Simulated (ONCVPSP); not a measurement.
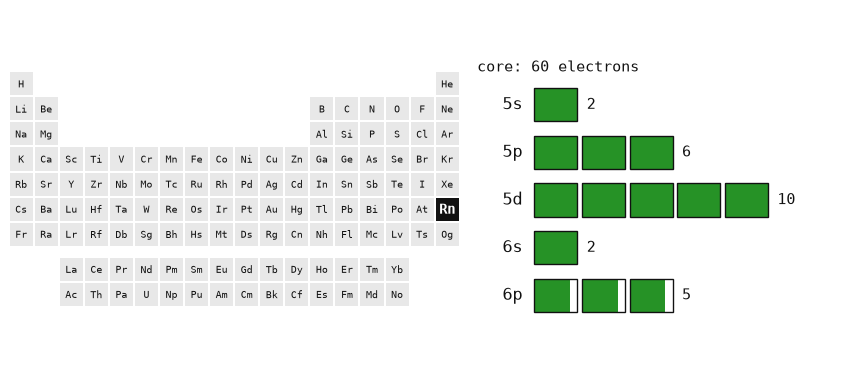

Fig. 1: Left, the place of radon in the periodic table; right, the valence shells of the reference configuration: a box for each of the 2l + 1 orbitals, shaded by the share of the shell that is filled, with the electron count at the right.

## Pseudopotential generation, with input and output: Rn

Radon (Rn, Z = 86), core [Kr] 4d10 4f14, reference valence 5s2 5p6 5d10 6s2 6p5 (an ion of charge +1), valence charge 26. Computed at this level: ONCV potential, Wu-Cohen, scalar-relativistic, made with ONCVPSP 4.0.1.

## Summary

- outcome: generated
- cutoffs needed: 49 Ha and 72 Ha (the cutoffs at which the residual kinetic energy of the hardest occupied pseudo-wave falls to 1 and 0.1 mHa per electron)
- ghost test: no bound ghost flagged; no localised positive-energy state flagged (flags above 300 eV left out)
- largest excitation error: -25 meV (all-electron minus pseudo) for 5s2 5p6 5d10 6s2 6p3, out of 4 test configurations
- range over which the phases arctan(r R′/R) at the test radius agree within 0.05 rad (a looser test near the poles than one of phase shifts): s: over the whole range computed; p: over the whole range computed; d: over the whole range computed; f: not judged, local potential alone
- hardware: 1 CPU thread, shared host
- wall time: 4.1 s

## Input file
```
# ATOM AND REFERENCE CONFIGURATION
# atsym  z   nc   nv     iexc    psfile
  Rn 86.00   10    5  -118130      upf
#
#   n    l    f
    1    0    2.00
    2    0    2.00
    2    1    6.00
    3    0    2.00
    3    1    6.00
    3    2   10.00
    4    0    2.00
    4    1    6.00
    4    2   10.00
    4    3   14.00
    5    0    2.00
    5    1    6.00
    5    2   10.00
    6    0    2.00
    6    1    5.00
#
# PSEUDOPOTENTIAL AND OPTIMIZATION
# lmax
    2
#
#   l,   rc,      ep,       ncon, nbas, qcut
    0    1.40    0.00    4    7    8.00
    1    1.35    0.00    5    9   11.40
    2    1.10    0.00    4    9    9.70
#
# LOCAL POTENTIAL
# lloc, lpopt,  rc(5),   dvloc0
    4    4    1.10    4.00
#
# VANDERBILT-KLEINMAN-BYLANDER PROJECTORs
# l, nproj, debl
    0    3    3.00
    1    2    1.50
    2    2    2.60
#
# MODEL CORE CHARGE
# icmod, fcfact, rcfact
    0    0.00    0.00
#
# LOG DERIVATIVE ANALYSIS
# epsh1, epsh2, depsh
   -9.00    5.00    0.04
#
# OUTPUT GRID
# rlmax, drl
    6.00    0.01
#
# TEST CONFIGURATIONS
# ncnf
    4
# nvcnf
#   n    l    f
    5
    5    0    2.00
    5    1    6.00
    5    2   10.00
    6    0    2.00
    6    1    6.00
#
    5
    5    0    2.00
    5    1    6.00
    5    2   10.00
    6    0    2.00
    6    1    4.00
#
    5
    5    0    2.00
    5    1    6.00
    5    2   10.00
    6    0    2.00
    6    1    3.00
#
    5
    5    0    2.00
    5    1    6.00
    5    2    9.00
    6    0    2.00
    6    1    6.00
#
```

Run as:
```bash
oncvpsp.x < Rn.dat > Rn.out
```

## The program's output (extracts)
```
ONCVPSP  (Optimized Norm-Conservinng Vanderbilt PSeudopotential)
scalar-relativistic version 4.0.1

#   n    l    f        energy (Ha)
    1    0    2.00    -3.6254865E+03
    2    0    2.00    -6.6045407E+02
    2    1    6.00    -5.5989339E+02
    3    0    2.00    -1.6223289E+02
    3    1    6.00    -1.3381155E+02
    3    2   10.00    -1.0663075E+02
    4    0    2.00    -3.8933735E+01
    4    1    6.00    -2.9631930E+01
    4    2   10.00    -1.9430165E+01
    4    3   14.00    -8.3108380E+00
    5    0    2.00    -7.7569330E+00
    5    1    6.00    -5.0404388E+00
    5    2   10.00    -2.0434363E+00
    6    0    2.00    -1.1341028E+00
    6    1    5.00    -5.8766854E-01

Reference configufation results
  iterations    25
  all-electron total energy (Ha)   -2.35547157D+04

Begin loop to  construct optimized pseudo wave functions
and semi-local pseudopoentials for all angular momenta

   Wellstate for l =  0  n =  8
     eigenvalue =   1.8659
     asymptotic potential =   2.3659
     half-point radius =  3.4317

Calculating optimized projector #   1

 for l=   0

    Fraction of norm inside rc  0.986212
    Optimizing pswf for qcut=   7.99 a_B^-1,  ecut=  31.95 Ha
    Residual kinetic energy error=  6.50D-05 Ha

    Energy error per electron        Cutoff
         Ha          eV             Ha
         0.01000     0.27211       18.79
         0.00100     0.02721       25.67
         0.00010     0.00272       30.97
         0.00001     0.00027       64.34

Calculating optimized projector #   2

 for l=   0

    Fraction of norm inside rc  0.215791
    Optimizing pswf for qcut=   7.99 a_B^-1,  ecut=  31.95 Ha
    Residual kinetic energy error=  4.86D-04 Ha

    Energy error per electron        Cutoff
         Ha          eV             Ha
         0.01000     0.27211       21.95
         0.00100     0.02721       29.74
         0.00010     0.00272       68.94
         0.00001     0.00027       89.71

Calculating optimized projector #   3

 for l=   0

    Fraction of norm inside rc  0.058495
    Optimizing pswf for qcut=   7.99 a_B^-1,  ecut=  31.95 Ha
    Residual kinetic energy error=  4.25D-04 Ha

    Energy error per electron        Cutoff
         Ha          eV             Ha
         0.01000     0.27211       20.02
         0.00100     0.02721       29.36
         0.00010     0.00272       46.22
         0.00001     0.00027       82.59

Calculating optimized projector #   1

 for l=   1

    Fraction of norm inside rc  0.941579
    Optimizing pswf for qcut=  11.41 a_B^-1,  ecut=  65.07 Ha
    Residual kinetic energy error=  5.48D-06 Ha

    Energy error per electron        Cutoff
         Ha          eV             Ha
         0.01000     0.27211       38.91
         0.00100     0.02721       49.26
         0.00010     0.00272       56.58
         0.00001     0.00027       63.47

Calculating optimized projector #   2

 for l=   1

    Fraction of norm inside rc  0.074626
    Optimizing pswf for qcut=  11.41 a_B^-1,  ecut=  65.07 Ha
    Residual kinetic energy error=  3.14D-06 Ha

    Energy error per electron        Cutoff
         Ha          eV             Ha
         0.01000     0.27211       30.76
         0.00100     0.02721       45.36
         0.00010     0.00272       54.72
         0.00001     0.00027       61.70

   Wellstate for l =  2  n =  6
     eigenvalue =   0.5566
     asymptotic potential =   1.0566
     half-point radius =  2.3758

Calculating optimized projector #   1

 for l=   2

    Fraction of norm inside rc  0.577644
    Optimizing pswf for qcut=   9.70 a_B^-1,  ecut=  47.04 Ha
    Residual kinetic energy error=  1.78D-04 Ha

    Energy error per electron        Cutoff
         Ha          eV             Ha
         0.01000     0.27211       24.88
         0.00100     0.02721       30.31
         0.00010     0.00272       72.10
         0.00001     0.00027      240.12

Calculating optimized projector #   2

 for l=   2

    Fraction of norm inside rc  0.078588
    Optimizing pswf for qcut=   9.70 a_B^-1,  ecut=  47.04 Ha
    Residual kinetic energy error=  4.95D-05 Ha

    Energy error per electron        Cutoff
         Ha          eV             Ha
         0.01000     0.27211       22.61
         0.00100     0.02721       28.57
         0.00010     0.00272       35.09
         0.00001     0.00027      157.99

Construct Vanderbilt / Kleinmman-Bylander projectors

B matrix Hermiticity error, ll=   0
   1   2    2.4036E-03
   1   3    1.8399E-03
   2   3   -3.0205E-04

  Orthonormal projector coefficients  1.2277E+01  2.3587E+00 -4.0198E-01

B matrix Hermiticity error, ll=   1
   1   2    1.1014E-03

  Orthonormal projector coefficients  7.3786E+00 -6.7673E-01

B matrix Hermiticity error, ll=   2
   1   2    5.9027E-04

  Orthonormal projector coefficients  1.5209E+00 -6.0824E-01

Pseudoatom total energy -289.438738

Diagnostic tests using Vanderbilt-Kleinman-Bylander pseudopotentials
  1 or more projectors used as specified by nproj input data

   l    rcore       rmatch      e in        delta e   norm test  slope test

   0   1.4043896   1.4470299  -7.7569330   0.0000131   1.0004894   1.0004411
   0   1.4043896   1.4470299  -1.1341028   0.0000084   1.0000990   1.0000656
   0   1.4043896   1.4470299   1.8658972   0.0000732   1.0004823   1.0004823

   1   1.3548765   1.3960135  -5.0404388  -0.0000001   1.0003658   1.0003655
   1   1.3548765   1.3960135  -0.5876685   0.0000235   1.0000892   1.0000799

   2   1.1055245   1.1390906  -2.0434363   0.0000098   1.0002612   1.0003314
   2   1.1055245   1.1390906   0.5565637   0.0000557   1.0006171   1.0006171

 Testing for bound ghosts
   n   l    E NL Schr. Eq   E Basis Diag.   E Cutoff

   1   0       -7.756920       -7.756919    134.92
   2   0       -1.134094       -1.126861    134.92

   2   1       -5.040439       -5.040438    216.53
   3   1       -0.587645       -0.532178    216.53

   3   2       -2.043426       -2.042030    362.42

 Testing for highly-localized positive-energy ghosts
       l    <radius>/rc     E Basis Diag.   E Cutoff

       0        0.985179       20.830080    134.92  WARNING - GHOST(+)

Test configuration 0

   n   l     f        eae           eps        diff
   1   0  2.0000-3625.48650709
   2   0  2.0000 -660.45406872
   2   1  6.0000 -559.89338983
   3   0  2.0000 -162.23288644
   3   1  6.0000 -133.81155051
   3   2 10.0000 -106.63075052
   4   0  2.0000  -38.93373495
   4   1  6.0000  -29.63193035
   4   2 10.0000  -19.43016494
   4   3 14.0000   -8.31083800
   5   0  2.0000   -7.75693304   -7.75691989    1.31D-05
   5   1  6.0000   -5.04043877   -5.04043889   -1.21D-07
   5   2 10.0000   -2.04343626   -2.04342646    9.80D-06
   6   0  2.0000   -1.13410278   -1.13409440    8.38D-06
   6   1  5.0000   -0.58766854   -0.58764502    2.35D-05

    Total energies and differences
      AE_ref= -2.35547157D+04  AE_tst= -2.35547157D+04  dif=  0.00D+00
      PS_ref= -2.89438738D+02  PS_tst= -2.89438738D+02  dif=  3.98D-13
      PSP excitation error= -3.98D-13

Test configuration 1

   n   l     f        eae           eps        diff
   1   0  2.0000-3625.13650353
   2   0  2.0000 -660.10515080
   2   1  6.0000 -559.54438377
   3   0  2.0000 -161.88446189
   3   1  6.0000 -133.46312169
   3   2 10.0000 -106.28233197
   4   0  2.0000  -38.58570383
   4   1  6.0000  -29.28394925
   4   2 10.0000  -19.08224377
   4   3 14.0000   -7.96297668
   5   0  2.0000   -7.41025012   -7.40999012    2.60D-04
   5   1  6.0000   -4.69413376   -4.69411633    1.74D-05
   5   2 10.0000   -1.69863827   -1.69864075   -2.48D-06
   6   0  2.0000   -0.80609067   -0.80606523    2.54D-05
   6   1  6.0000   -0.28431018   -0.28429309    1.71D-05

    Total energies and differences
      AE_ref= -2.35547157D+04  AE_tst= -2.35551487D+04  dif= -4.33D-01
      PS_ref= -2.89438738D+02  PS_tst= -2.89871977D+02  dif= -4.33D-01
      PSP excitation error=  2.02D-04

Test configuration 2

   n   l     f        eae           eps        diff
   1   0  2.0000-3625.87991626
   2   0  2.0000 -660.84554496
   2   1  6.0000 -560.28501679
   3   0  2.0000 -162.62344730
   3   1  6.0000 -134.20211653
   3   2 10.0000 -107.02130723
   4   0  2.0000  -39.32353556
   4   1  6.0000  -30.02163194
   4   2 10.0000  -19.81975287
   4   3 14.0000   -8.70031401
   5   0  2.0000   -8.14415884   -8.14466608   -5.07D-04
   5   1  6.0000   -5.42690789   -5.42695831   -5.04D-05
   5   2 10.0000   -2.42719296   -2.42715722    3.57D-05
   6   0  2.0000   -1.49344106   -1.49347617   -3.51D-05
   6   1  4.0000   -0.91974758   -0.91971878    2.88D-05

    Total energies and differences
      AE_ref= -2.35547157D+04  AE_tst= -2.35539645D+04  dif=  7.51D-01
      PS_ref= -2.89438738D+02  PS_tst= -2.88687160D+02  dif=  7.52D-01
      PSP excitation error= -3.66D-04

Test configuration 3

   n   l     f        eae           eps        diff
   1   0  2.0000-3626.31026113
   2   0  2.0000 -661.27302892
   2   1  6.0000 -560.71271924
   3   0  2.0000 -163.04953809
   3   1  6.0000 -134.62821297
   3   2 10.0000 -107.44739825
   4   0  2.0000  -39.74844483
   4   1  6.0000  -30.44638577
   4   2 10.0000  -20.24433240
   4   3 14.0000   -9.12472313
   5   0  2.0000   -8.56510163   -8.56644467   -1.34D-03
   5   1  6.0000   -5.84665649   -5.84679724   -1.41D-04
   5   2 10.0000   -2.84291276   -2.84283616    7.66D-05
   6   0  2.0000   -1.87743451   -1.87754851   -1.14D-04
   6   1  3.0000   -1.27456992   -1.27453927    3.07D-05

    Total energies and differences
      AE_ref= -2.35547157D+04  AE_tst= -2.35528696D+04  dif=  1.85D+00
      PS_ref= -2.89438738D+02  PS_tst= -2.87591735D+02  dif=  1.85D+00
      PSP excitation error= -9.13D-04

Test configuration 4

   n   l     f        eae           eps        diff
   1   0  2.0000-3625.75264690
   2   0  2.0000 -660.73095740
   2   1  6.0000 -560.17001645
   3   0  2.0000 -162.50245596
   3   1  6.0000 -134.08092711
   3   2 10.0000 -106.90196693
   4   0  2.0000  -39.19554596
   4   1  6.0000  -29.89284975
   4   2 10.0000  -19.69065620
   4   3 14.0000   -8.57023086
   5   0  2.0000   -7.98949515   -7.98949629   -1.14D-06
   5   1  6.0000   -5.25685409   -5.25643291    4.21D-04
   5   2  9.0000   -2.22559722   -2.22547123    1.26D-04
   6   0  2.0000   -1.21247817   -1.21221585    2.62D-04
   6   1  6.0000   -0.63366245   -0.63360964    5.28D-05

    Total energies and differences
      AE_ref= -2.35547157D+04  AE_tst= -2.35531926D+04  dif=  1.52D+00
      PS_ref= -2.89438738D+02  PS_tst= -2.87914840D+02  dif=  1.52D+00
      PSP excitation error= -8.20D-04
```

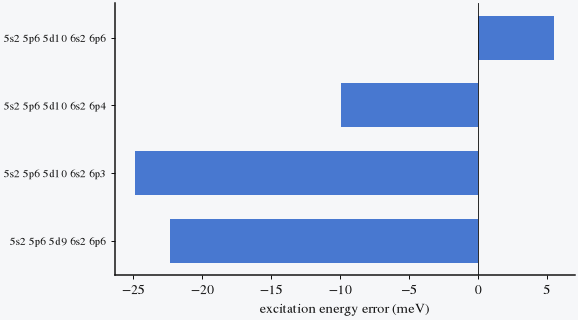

Fig. 2: Errors, all-electron minus pseudo, of the energies of valence configurations relative to the unpolarised reference 5s2 5p6 5d10 6s2 6p5.

- Worst configuration: 5s2 5p6 5d10 6s2 6p3 (charge +3): the error is -25 meV on an all-electron energy of +50.23 eV relative to the reference, or 0.049 %.
- Errors in meV: 5s2 5p6 5d10 6s2 6p6: +5.5; 5s2 5p6 5d10 6s2 6p4: -10.0; 5s2 5p6 5d10 6s2 6p3: -25; 5s2 5p6 5d9 6s2 6p6: -22.
- Configurations within 10 meV and within 50 meV: 2 and 4 of 4.

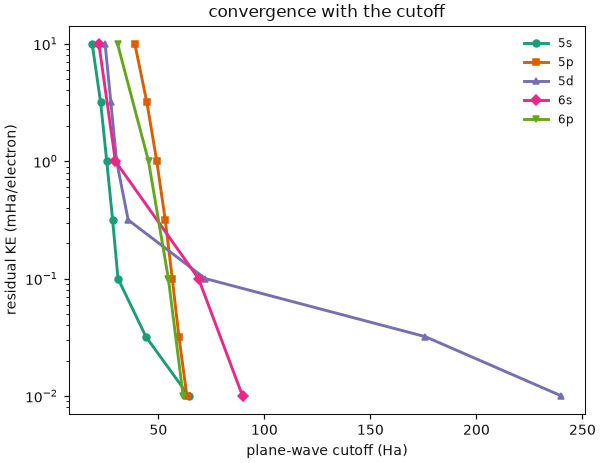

Fig. 3: Residual kinetic energy of the pseudo-waves (the first of each channel, and further valence shells) beyond the plane-wave cutoff, as the generator prints it.

- Cutoffs for the occupied states: 49 Ha for 1 mHa and 72 Ha for 0.1 mHa per electron. The first is set by 5p.
- Cutoffs for 1 mHa per electron: 5p: 49 Ha; 6p: 45 Ha; 5d: 30 Ha; 6s: 30 Ha; 5s: 26 Ha.

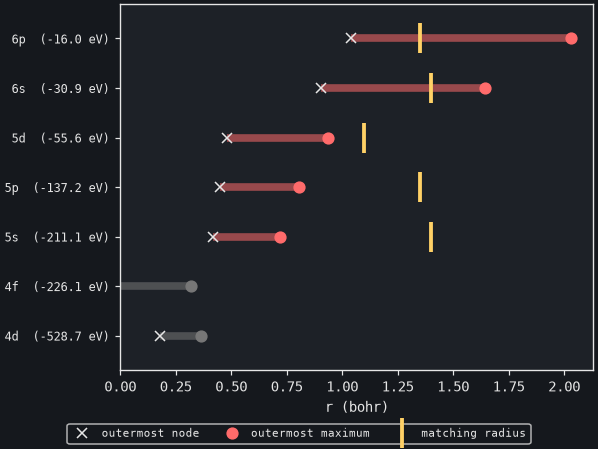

Fig. 4: Outer shells of the all-electron reference atom: each bar runs from the outermost node (or the nucleus) to the outermost maximum of u(r); the tick is the radius chosen for the pseudo-wave. Shells without a tick have no pseudo-wave of their own. Levels, nodes and maxima are from ld1.x, scalar-relativistic.

- Radii against the shells: 5s: 1.40 bohr, outside the maximum; 5p: 1.35 bohr, outside the maximum; 5d: 1.10 bohr, outside the maximum; 6s: 1.40 bohr, between node and maximum; 6p: 1.35 bohr, between node and maximum.

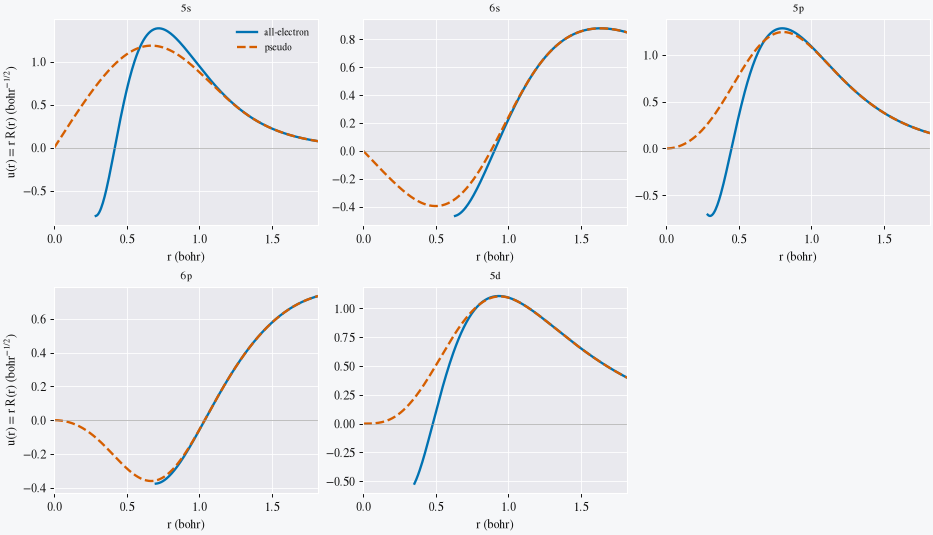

Fig. 5: Pseudo-waves (dashed) against the all-electron radial functions (solid). The innermost oscillations of some all-electron curves aren't drawn. Reference configuration 5s2 5p6 5d10 6s2 6p5.

- Matching radii: 5s at 1.40 bohr; 6s at 1.40 bohr; 5p at 1.35 bohr; 6p at 1.35 bohr; 5d at 1.10 bohr. The curves merge smoothly, so the plot gives these only roughly.
- Nodes of the pseudo-waves: 5s has no node; 6s has a node at about 0.9 bohr; 5p has no node; 6p has a node at about 1.0 bohr; 5d has no node. A node in 6s and 6p is expected, since a lower shell of the same l is also in the valence and the two must stay orthogonal.
- Cutoffs needed: 49 Ha (loose) and 72 Ha (tight), as the cutoffs at which the residual kinetic energy of the hardest occupied pseudo-wave falls to 1 and 0.1 mHa per electron.
